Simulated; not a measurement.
BH₃O···SiH₄

Input

```
crystal:
  periodic: [false, false, false]
  atoms:
    - { symbol: B, position_ang: [0.0, 0.0, 0.0] }
    - { symbol: O, position_ang: [0.0, 0.0, 1.76] }
    - { symbol: H, position_ang: [-0.9095, -0.2814, 2.0971] }
    - { symbol: H, position_ang: [1.0305, 0.0, -0.595] }
    - { symbol: H, position_ang: [-1.0305, 0.0, -0.595] }
    - { symbol: Si, position_ang: [0.1008, 2.1328, 0.7095] }
    - { symbol: H, position_ang: [0.6771, 2.1737, 2.0503] }
    - { symbol: H, position_ang: [0.9351, 2.9107, -0.2019] }
    - { symbol: H, position_ang: [-1.2441, 2.7001, 0.741] }
    - { symbol: H, position_ang: [0.0529, 1.1188, 1.7067] }
basis:
  gaussian: { orbitals: "6-31G*" }
hamiltonian:
  xc: pbe0
  dispersion: d4
relax:
  f_tol: 0.15
  max_steps: 25
  restrain:
    - { distance: [0, 5], at: 3.15, k: 30.0 }
    - { distance: [9, 1], at: 2.21, k: 30.0 }
    - { distance: [0, 1], at: 1.41, k: 30.0 }
    - { distance: [9, 5], at: 1.46, k: 30.0 }
output:
  orbitals: {}
```

Command:

```sh
dft run input.yaml --threads 1 --pin off --max-ram 2048MiB --backend cpu --events-out ev --progress --plain --runs-dir out
```

The fields are those of the run's last geometry, not of the input's.

Not at a stationary point (largest force 1.0 eV/Å).

Computed with RKS PBE0-D4/6-31G*.

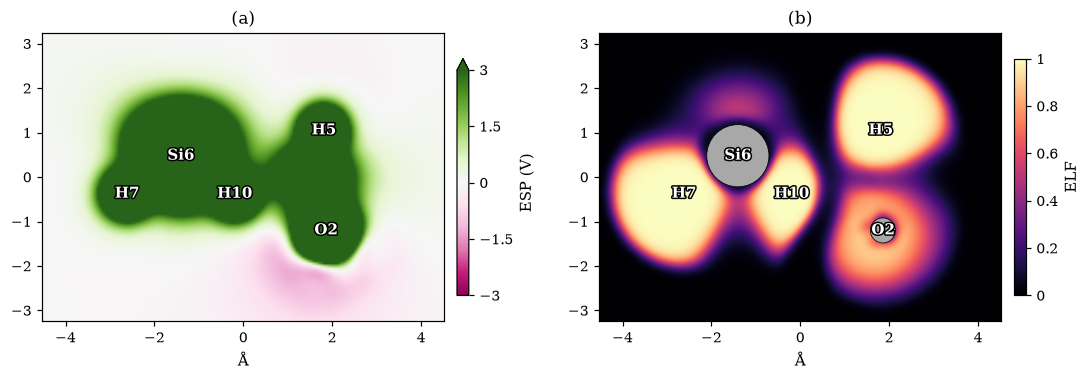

Figure 1. (a) electrostatic potential; (b) electron localisation function on the plane of atoms H7, Si6 and H10. Grey discs cover the atomic cores in the ELF map.

**Interpret the plot.**

- The section cuts through O, H and Si sites.
- Si–H (1.47 Å): the ELF climbs to about 1 towards the hydrogen, as it does in any bond to H.
- The ELF also peaks beside O2, away from the bonds: lone-pair regions.
- Outside the dense part of the complex the potential is most negative (−1.3 V) near O2.

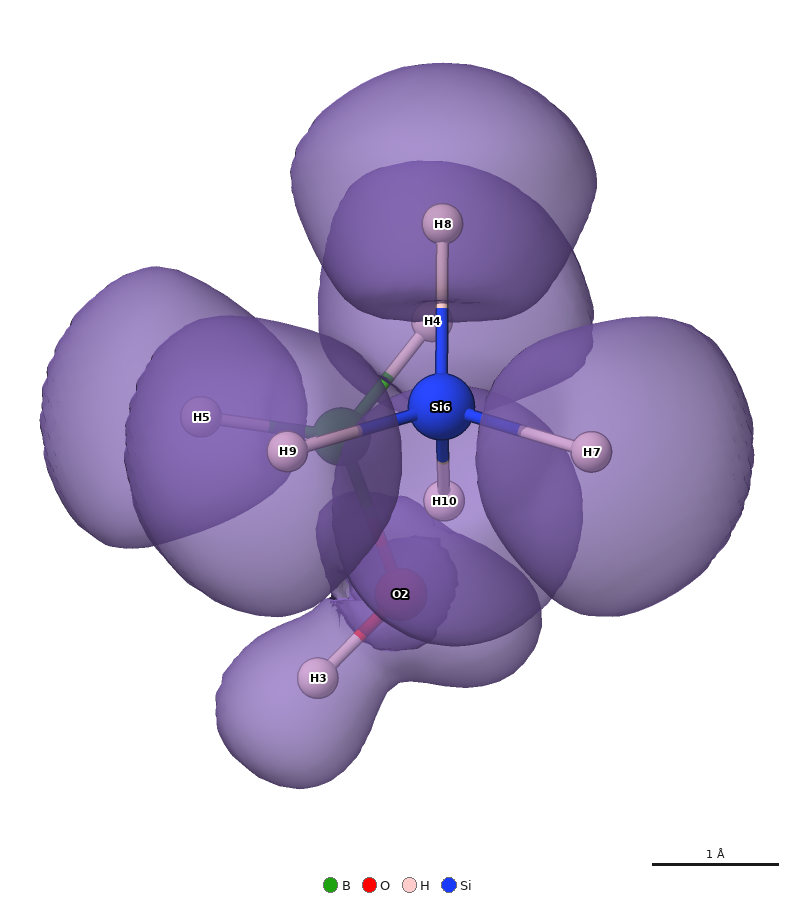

Figure 2. Isosurface of the ELF at 0.75 (purple), seen at an oblique angle. Only the valence region is drawn (cores and ρ < 0.01 e/Å³ removed).

**Describe the localisation domains.**

The surface consists of six regions around hydrogen nuclei and one joined region spread over several atoms (H, O), in which their bonds and any lone pairs are merged. Profiles from the grid: B1···H10 (2.02 Å): the ELF climbs to about 1 towards the hydrogen. B–O (1.38 Å): the ELF peaks at about 0.90 between the atoms, as expected for a polar covalent bond.

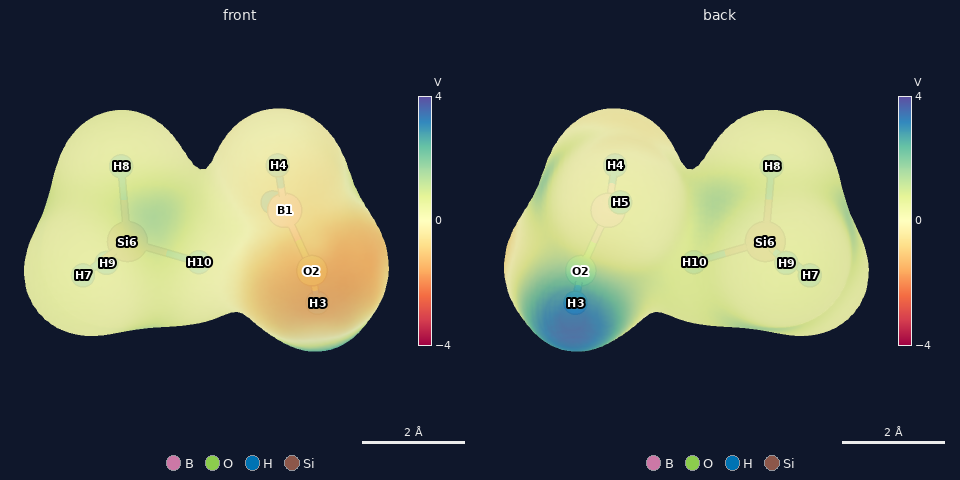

Figure 3. The electrostatic potential painted on the density surface at 0.004 e/bohr³, seen from the front and from behind; red is negative and blue positive.

**Describe the electrostatic potential map.**

The most negative region (about −1.6 V, or −37 kcal/mol for a unit charge) lies over O2, the most positive (about +3.4 V, or +78 kcal/mol for a unit charge) over H3. O2 is a likely acceptor of a hydrogen bond.

Run time: the PBE0-D4/6-31G* relaxation behind this (10 atoms in its input) took 32 s (wall time) on one thread of Arm Neoverse V1, with a peak memory of 0.14 GiB. The host was shared, and the program was a development build.
